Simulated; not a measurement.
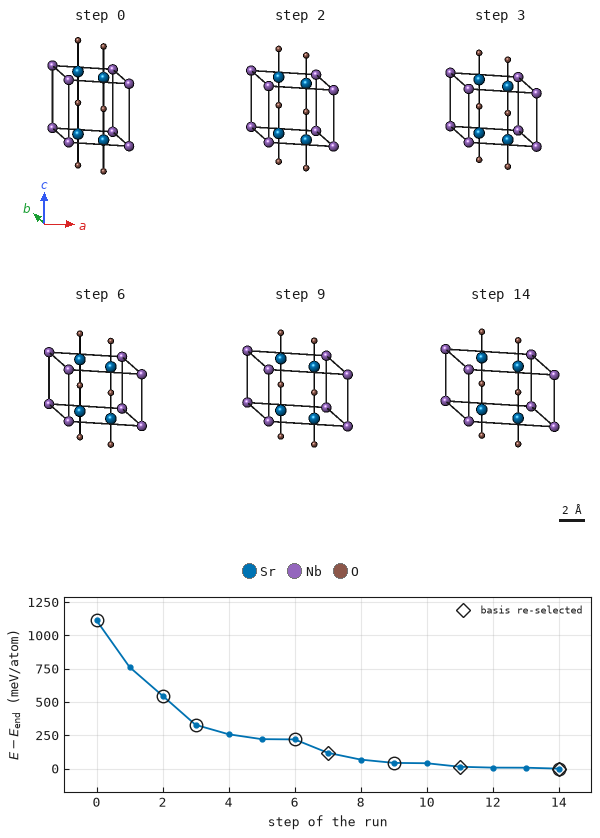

Frames of a relaxation of crystalline Sr2NbO2 (a generated structure, set up in P6/mmm) (coarse preliminary run), marked on the history of the run. A ball-and-stick model of the cell of the calculation, seen slightly off an axis.

Theory: DFT PBE, scalar-relativistic, plane waves, PAW. Set-up: plane-wave cutoff 420 eV; k-point mesh 6 × 6 × 4; occupations gaussian; smearing width 0.1 eV; collinear spin; cell and atoms relaxed; force threshold 0.04 eV/Å; at most 70 steps.

Question: What happens along the run?

Answer: The atoms keep their places relative to the cell (all moves are under 0.005 Å). The volume changes by +67.3 %, with a = b 5.085 → 7.217 Å (+41.9 %), c 5.240 → 4.353 Å (−16.9 %). Near-neighbour distances that change, for instance: Nb–Sr 2.936 → 4.167 Å, Sr–Sr 2.936 → 4.167 Å, O–Sr 2.620 → 2.176 Å. The space group stays P6/mmm (No. 191). The energy falls by 1113 meV per atom in 11 accepted moves (14 points after the start). All forces vanish by symmetry, so only the cell relaxes. The pressure goes from 6.05 to 0.12 GPa. At 3 points the geometry stayed and the basis and grid were re-selected for the new cell (energy shift of 100 meV per atom at most each time). Cost: 3.4 min on 1 thread of Intel(R) Xeon(R) Platinum 8259CL CPU @ 2.50GHz (Skylake/Cascade Lake), on a shared host, peak memory 0.61 GiB. Energy changes below include the shifts from bases selected anew. From step 0 to 2: volume +4.4 %, energy −566 meV per atom. From step 2 to 3: volume +3.6 %, energy −218 meV per atom. From step 3 to 6: volume +12.5 %, energy −109 meV per atom. From step 6 to 9: volume +16.9 %, energy −176 meV per atom. From step 9 to 14: volume +17.7 %, energy −43.0 meV per atom.

Limits of the set-up: without a dispersion correction the spacing of layers or molecules that only dispersion holds together is unreliable.
